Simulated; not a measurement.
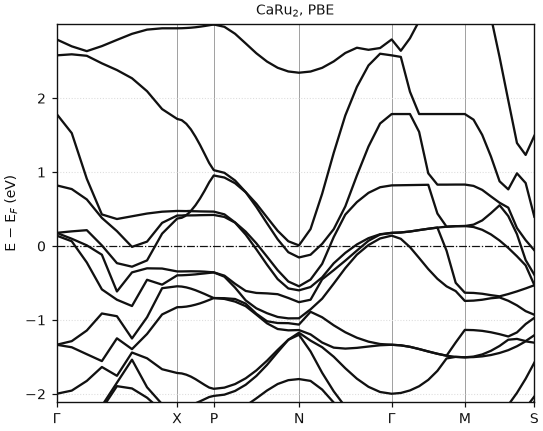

What does this figure show?

Band structure of CaRu$_{2}$, space group I4/mmm (No. 139), 3 atoms in the cell, a structure borrowed from another compound. Computed with an electronic-structure code: DFT with PBE, PAW plane waves, no spin polarisation, 9×9×7 k mesh, Fermi-Dirac smearing of 0.01 eV. Energies are counted from the Fermi level. The path runs straight from each named point to the next.

A metal: bands cross the Fermi level along this path. Bands cross the Fermi level on Γ–X, P–N, N–Γ, Γ–M and M–S, and not on X–P.

The structure was built from a prototype or by substitution, so it need not be a known phase. The cell is at −16 GPa in this functional.

Timing: the run behind this (3 atoms in its input) took 20 s (wall time) on one thread (processor not recorded). The program was a development build.
